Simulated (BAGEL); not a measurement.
# C2H2BrO− (SMILES C=C([O-])Br): HF/STO-3G (density fitting with qzvpp-jkfit)

Aim: the energy change on altering one bond length of C2H2BrO− at HF/STO-3G (density fitting with qzvpp-jkfit), from 2 runs. 

The results are computed with BAGEL 1.2.2.

8 further runs of the same task are left out: 6 that didn't finish, 2 set aside as unsound or not needed.

## 1. The structure to begin with

The species is C2H2BrO− (6 atoms), meant as a singlet with charge -1. As SMILES, `C=C([O-])Br`. The coordinates come from a GFN2-xTB relaxation.

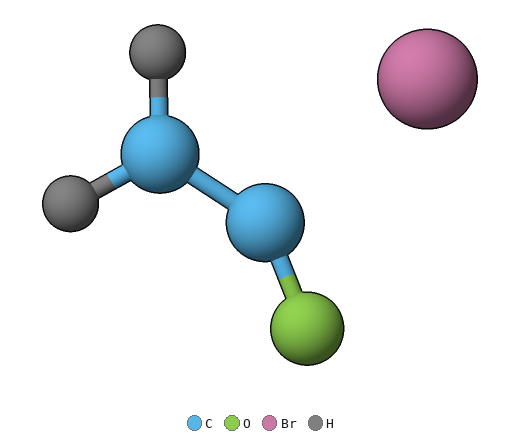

The structure, seen from a chosen angle (carbon blue, oxygen green, bromine pink, hydrogen grey).

## 2. A single-point energy at HF/STO-3G (density fitting with qzvpp-jkfit)

calc.json

```json
{ "bagel": [

{
  "title": "molecule",
  "basis": "sto-3g",
  "df_basis": "qzvpp-jkfit",
  "angstrom": true,
  "geometry": [
    { "atom": "C", "xyz": [       0.580510,       0.119780,       0.504490 ] },
    { "atom": "C", "xyz": [      -0.595040,       0.178960,      -0.096770 ] },
    { "atom": "O", "xyz": [      -1.692040,       0.665450,      -0.054470 ] },
    { "atom": "Br", "xyz": [      -0.418060,      -1.202270,      -1.913910 ] },
    { "atom": "H", "xyz": [       0.719210,       0.707040,       1.401490 ] },
    { "atom": "H", "xyz": [       1.405420,      -0.468950,       0.159170 ] }
  ]
},

{ "title": "hf", "charge": -1 },

{ "title": "print", "file": "orbitals.molden", "orbitals": true }

]}
```

Started as:

```console
$ BAGEL_NUM_THREADS=1 BAGEL calc.json > calc.out
```

The program printed:

```text
* using 1 threads per process

  ===============================================================
  ===============================================================

  *** Geometry ***

  { "atom" : "C", "xyz" : [      1.097005,      0.226351,      0.953348 ] },
  { "atom" : "C", "xyz" : [     -1.124463,      0.338185,     -0.182869 ] },
  { "atom" : "O", "xyz" : [     -3.197492,      1.257518,     -0.102933 ] },
  { "atom" : "Br", "xyz" : [     -0.790019,     -2.271961,     -3.616766 ] },
  { "atom" : "H", "xyz" : [      1.359110,      1.336112,      2.648432 ] },
  { "atom" : "H", "xyz" : [      2.655859,     -0.886187,      0.300788 ] },

  Number of auxiliary basis functions:      529

  Since a DF basis is specified, we compute 2- and 3-index integrals:
    o Being stored without compression. Storage requirement is 0.005 GB

  Number of basis functions:       35
  Number of electrons      :       57

    * METHOD: MOLECULE                             0.20

  *** RHF ***

  === Nuclear Repulsion ===
   206.3386656643

      * DIIS with orbital gradients will be used.

  === RHF iteration (sto-3g) ===
      0      -2694.20710694          0.01583659           0.04
      1      -2694.26355371          0.01108999           0.04
      2      -2694.29689156          0.00125954           0.04
      3      -2694.29771735          0.00041327           0.04
      4      -2694.29780935          0.00007083           0.04
      5      -2694.29781434          0.00002364           0.04
      6      -2694.29781504          0.00000978           0.04
      7      -2694.29781517          0.00000244           0.04
      8      -2694.29781518          0.00000090           0.04
      9      -2694.29781518          0.00000027           0.04
     10      -2694.29781518          0.00000009           0.04
     11      -2694.29781518          0.00000003           0.04
     12      -2694.29781518          0.00000001           0.04
    * SCF iteration converged.

    * Permanent dipole moment:
           (   -0.216001,     0.289155,     0.280776) a.u.

    * METHOD: HF                                   0.60

    * METHOD: PRINT                                0.00

  ===============================================================
```

It took 0.97 s on 1 thread of Arm Neoverse V2, shared host.

## 3. The distorted shape at the same level

calc.json

```json
{ "bagel": [

{
  "title": "molecule",
  "basis": "sto-3g",
  "df_basis": "qzvpp-jkfit",
  "angstrom": true,
  "geometry": [
    { "atom": "C", "xyz": [       0.527412,       0.534177,       1.049669 ] },
    { "atom": "C", "xyz": [      -0.648138,       0.593357,       0.448409 ] },
    { "atom": "O", "xyz": [      -1.745138,       1.079847,       0.490709 ] },
    { "atom": "Br", "xyz": [      -0.418060,      -1.202270,      -1.913910 ] },
    { "atom": "H", "xyz": [       0.666112,       1.121437,       1.946669 ] },
    { "atom": "H", "xyz": [       1.352322,      -0.054553,       0.704349 ] }
  ]
},

{
  "title": "hf",
  "charge": -1
},

{
  "title": "print",
  "file": "orbitals.molden",
  "orbitals": true
}

]}
```

Started as:

```console
$ BAGEL_NUM_THREADS=1 BAGEL calc.json > calc.out
```

The program printed:

```text
* using 1 threads per process

  ===============================================================
  ===============================================================

  *** Geometry ***

  { "atom" : "C", "xyz" : [      0.996664,      1.009448,      1.983587 ] },
  { "atom" : "C", "xyz" : [     -1.224803,      1.121282,      0.847370 ] },
  { "atom" : "O", "xyz" : [     -3.297833,      2.040615,      0.927306 ] },
  { "atom" : "Br", "xyz" : [     -0.790019,     -2.271961,     -3.616766 ] },
  { "atom" : "H", "xyz" : [      1.258769,      2.119209,      3.678671 ] },
  { "atom" : "H", "xyz" : [      2.555518,     -0.103090,      1.331027 ] },

  Number of auxiliary basis functions:      529

  Since a DF basis is specified, we compute 2- and 3-index integrals:
    o Being stored without compression. Storage requirement is 0.005 GB

  Number of basis functions:       35
  Number of electrons      :       57

    * METHOD: MOLECULE                             0.19

  *** RHF ***

  === Nuclear Repulsion ===
   177.6781883638

      * DIIS with orbital gradients will be used.

  === RHF iteration (sto-3g) ===
      0      -2694.17667299          0.01532665           0.04
      1      -2694.22173655          0.01224948           0.04
      2      -2694.25904637          0.00147745           0.04
      3      -2694.26038134          0.00053123           0.04
      4      -2694.26059430          0.00020020           0.04
      5      -2694.26062755          0.00006189           0.04
      6      -2694.26063153          0.00002092           0.04
      7      -2694.26063215          0.00000594           0.04
      8      -2694.26063218          0.00000158           0.04
      9      -2694.26063218          0.00000058           0.04
     10      -2694.26063218          0.00000019           0.04
     11      -2694.26063218          0.00000009           0.04
     12      -2694.26063218          0.00000004           0.04
     13      -2694.26063218          0.00000002           0.04
     14      -2694.26063218          0.00000001           0.04
    * SCF iteration converged.

    * Permanent dipole moment:
           (   -0.151242,    -0.674899,    -1.022631) a.u.

    * METHOD: HF                                   0.65

    * METHOD: PRINT                                0.00

  ===============================================================
```

Run time: 1 s. Hardware: 1 thread of Arm Neoverse V2, shared host.

## 4. Summary of results

At HF/STO-3G (density fitting with qzvpp-jkfit):

```
                                                              quantity           value
                                             first shape: total energy  -2694.29782 Eh
                                              first shape: HOMO energy        -0.05 eV
                                              first shape: LUMO energy        14.30 eV
    first shape: HOMO–LUMO gap (to an unbound level, set by the basis)        14.35 eV
                                         distorted shape: total energy  -2694.26063 Eh
                                          distorted shape: HOMO energy         1.48 eV
                                          distorted shape: LUMO energy        10.91 eV
distorted shape: HOMO–LUMO gap (to an unbound level, set by the basis)         9.43 eV
    energy change with the C2–Br4 bond stretched from 2.289 to 2.976 Å        1.012 eV
```

**Reading.** With the C2–Br4 bond stretched from 2.289 to 2.976 Å the energy rises by 1.01 eV (98 kJ/mol). The first shape isn't relaxed at this level, so the change isn't measured from a minimum. The minimal basis adds a large error of its own. The HOMO (distorted shape) lies at positive energy, 1.48 eV: the electron is unbound at this level or held by a compact basis; values depend on the basis.
